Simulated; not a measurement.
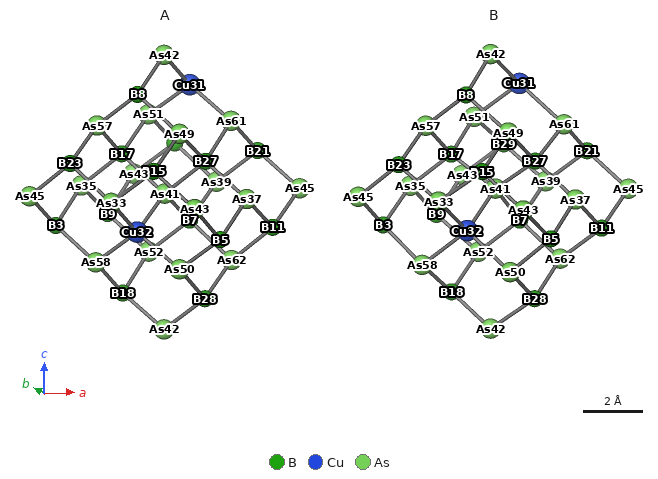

Two geometries of a defect cell of composition B$_{30}$Cu$_{2}$As$_{32}$, drawn at one scale. One is the start of a relaxation, the other its converged end. A ball-and-stick model of the atoms within 5.0 Å of the atom that moves most (axes of the cell of the calculation (origin shifted)), seen slightly off an axis.

Method: DFT, PBEsol, PAW, plane waves. Settings: plane-wave cutoff 420 eV; k-point mesh 1 × 1 × 1; mesh shifted by (0.25, 0.25, 0.25); no spin polarisation; atoms relaxed in a fixed cell; force threshold 0.03 eV/Å; at most 80 steps.

Question: Which of the two is the end point?

Answer: Structure B is the relaxed one. The energy falls by 2.936 eV per cell of the calculation in 4 geometry steps. The largest force component goes from 3.2 to 0.024 eV/Å. The largest move is that of As41, 0.21 Å roughly along [1 1 2]. Largest moves by element: As 0.21 Å, B 0.07 Å, Cu 0.07 Å. The cell doesn't change. Near-neighbour distances that change, for instance: As41–As50 3.331 → 3.650 Å, Cu31–As61 2.022 → 2.239 Å, Cu32–As58 2.045 → 2.218 Å, Cu31–As42 2.060 → 2.233 Å. Bond angles that change, for instance: B17–As41–B27 107.2° → 114.7°, B28–As42–Cu31 110.8° → 103.9°, As39–B7–As41 112.6° → 106.3°. Cost: 6.3 s on 1 × NVIDIA GB300 Max-Q with 8 threads of Arm Neoverse-V2, peak memory 1.9 GiB.
